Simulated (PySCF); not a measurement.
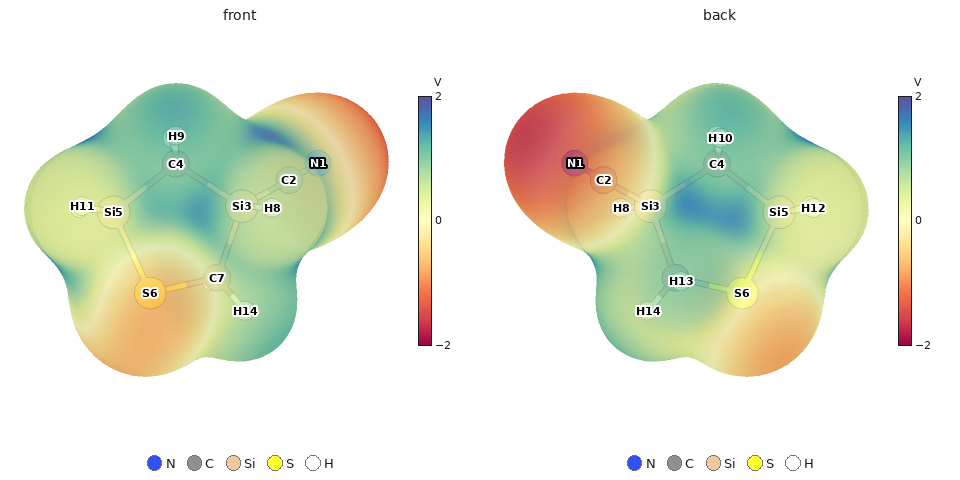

*C$_{3}$H$_{7}$NSSi$_{2}$. The molecular electrostatic potential painted on the density surface at 0.002 e/bohr³, seen from the front and from behind; the colour scale runs from red (negative) to blue (positive).*

Geometry: GFN2-xTB.

These are results of PBE0/pcSseg-1, SCF density, gas phase, non-relativistic in PySCF 2.14.0, not measurements.

```xyz
14

N     3.5369   -0.3720   -1.0096
C     2.5648   -0.3071   -0.4079
Si    0.9855   -0.1682    0.5794
C    -0.0304    1.3266   -0.0129
Si   -1.8554    0.8053   -0.2316
S    -1.8732   -1.2490    0.3913
C    -0.1067   -1.6578    0.1107
H     1.3196   -0.1557    2.0045
H     0.0418    2.1478    0.6972
H     0.3540    1.7098   -0.9573
H    -2.7668    1.5003    0.6643
H    -2.2591    0.9031   -1.6326
H    -0.0009   -1.9454   -0.9349
H     0.0892   -2.5382    0.7174
```

Where is the surface potential most negative and most positive?

The most negative region (about −1.7 V, or −39 kcal/mol for a unit charge) lies over N1, the most positive (about +1.7 V, or +39 kcal/mol for a unit charge) over Si3 and Si5. N1 is a likely acceptor of a hydrogen bond.

Cost: the PBE0/pcSseg-1 NMR shielding run behind this (14 atoms in its input) took 30 s of wall time on one thread of Arm Neoverse V2, with a peak memory of 0.8 GiB. The host was shared with other jobs, which can slow a run.
